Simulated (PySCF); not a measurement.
# C$_{8}$H$_{20}$O$_{4}$Si (SMILES CCO[Si](OCC)(OCC)OCC): what the fields show

| atom | x (Å) | y (Å) | z (Å) |
| --- | --- | --- | --- |
| C | 2.5211 | -1.4527 | -1.4641 |
| C | 2.0375 | -0.0457 | -1.7483 |
| O | 1.4721 | 0.5567 | -0.6036 |
| Si | -0.0369 | 0.2460 | -0.0267 |
| O | -0.3517 | 1.3535 | 1.1444 |
| C | -0.0260 | 2.7262 | 1.0771 |
| C | 1.3352 | 3.0014 | 1.6769 |
| O | -1.0474 | 0.3086 | -1.3217 |
| C | -2.4067 | -0.0700 | -1.2922 |
| C | -2.9988 | 0.0851 | -2.6722 |
| O | -0.2366 | -1.2363 | 0.6558 |
| C | 0.2226 | -1.6245 | 1.9323 |
| C | -0.6954 | -2.6800 | 2.5018 |
| H | 3.2493 | -1.4490 | -0.6386 |
| H | 3.0062 | -1.8856 | -2.3525 |
| H | 1.6822 | -2.1048 | -1.1758 |
| H | 2.8793 | 0.5916 | -2.0644 |
| H | 1.3024 | -0.0496 | -2.5729 |
| H | -0.8093 | 3.2734 | 1.6280 |
| H | -0.0604 | 3.0849 | 0.0319 |
| H | 2.1126 | 2.4697 | 1.1089 |
| H | 1.3713 | 2.6594 | 2.7225 |
| H | 1.5590 | 4.0792 | 1.6567 |
| H | -2.9576 | 0.5582 | -0.5672 |
| H | -2.4965 | -1.1148 | -0.9446 |
| H | -4.0607 | -0.2036 | -2.6755 |
| H | -2.4628 | -0.5489 | -3.3943 |
| H | -2.9196 | 1.1290 | -3.0110 |
| H | 0.2649 | -0.7486 | 2.6038 |
| H | 1.2515 | -2.0194 | 1.8437 |
| H | -0.7457 | -3.5507 | 1.8309 |
| H | -1.7143 | -2.2811 | 2.6199 |
| H | -0.3372 | -3.0187 | 3.4858 |

Geometry: PBE0-D3(BJ)/def2-SVP.

Level of theory: PBE0/pcSseg-1, SCF density, gas phase, non-relativistic (PySCF 2.14.0).

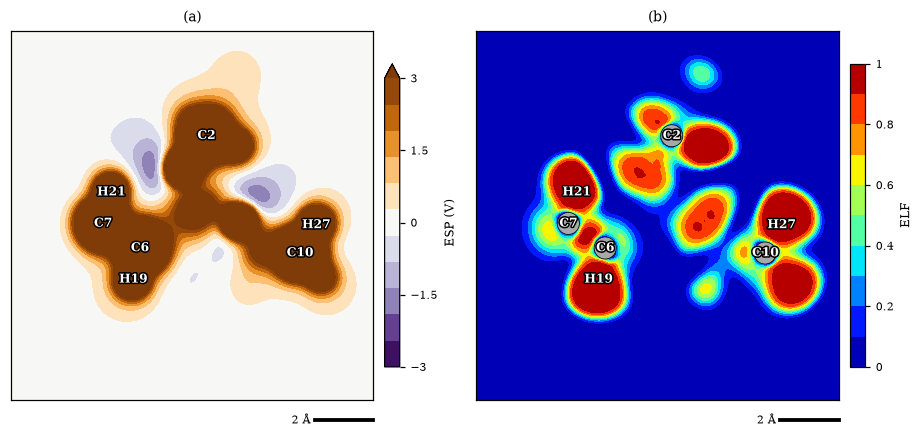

Figure 1. (a) electrostatic potential; (b) ELF on the plane of atoms C7, C6 and H19. Grey discs cover the atomic cores in the ELF map.

Q: Interpret the plot.

A:
- The section cuts through C and H sites.
- C–C (1.51 Å): the ELF peaks at about 0.95 between the atoms; localised, covalent bonding.
- C–H (1.10 Å): the ELF climbs to about 1 towards the hydrogen, as it does in any bond to H (an ordinary covalent bond to hydrogen).
- The ELF also peaks beside O8 and O3, away from the bonds: lone-pair regions.
- In this plane, outside the dense part of the molecule, the potential is most negative (−1.7 V) near O3, which lies off the plane.

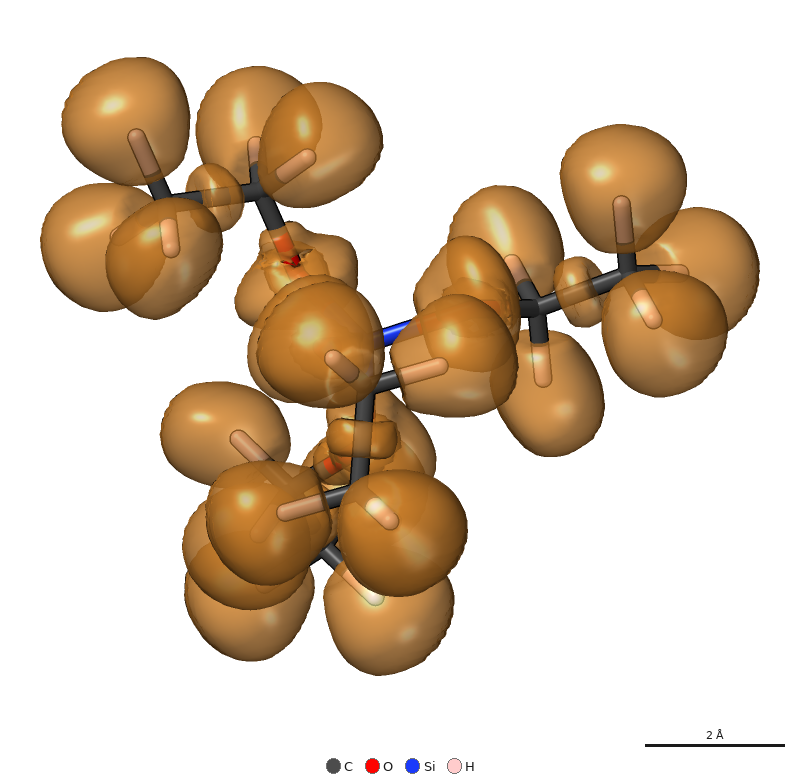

Figure 2. Isosurface of the electron localisation function at 0.75 (orange), seen at a tilt. Only the valence region is drawn (cores and ρ < 0.01 e/Å³ removed).

Q: Where are the electrons localised?

A: The surface consists of four regions between bonded C–C atoms (shared pairs), 20 regions around hydrogen nuclei and four regions on O in which the atom's valence shell and bonds are merged. Profiles from the grid: C–O (1.41 Å): the ELF peaks at about 0.90 between the atoms; a polar covalent bond.

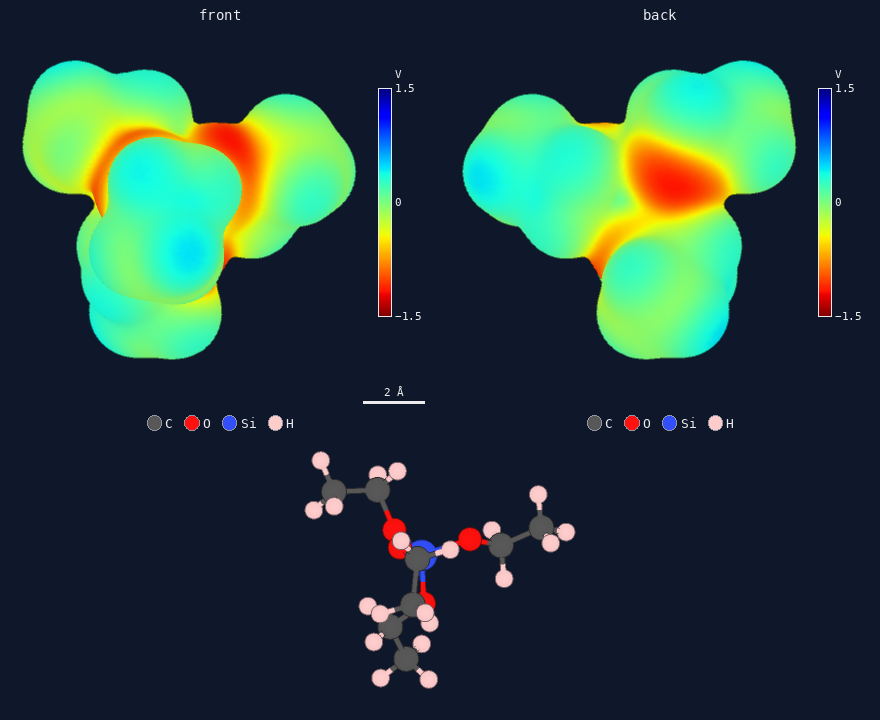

Figure 3. The electrostatic potential painted on the density surface at 0.001 e/bohr³, seen from the front and from behind; the colour scale runs from red (negative) to blue (positive). The bare structure is drawn below in the same view.

Q: Which sites attract a positive test charge, and which a negative one?

A: A positive charge is drawn to the negative regions and a negative charge to the positive ones. The most negative region (about −1.1 V, or −25 kcal/mol for a unit charge) lies over O5, O8 and O11, the most positive (about +0.4 V, or +9 kcal/mol for a unit charge) over H15, H23, H26 and H33.

Q: How polar is the molecule by this calculation?

A: Its dipole moment is 0.12 D.

Cost: the PBE0/pcSseg-1 NMR shielding run behind this (33 atoms in its input) took 91 s (wall time) on 2 threads of Intel Xeon Platinum 8488C, with a peak memory of 2.7 GiB. The host was shared with other jobs, which can slow a run.
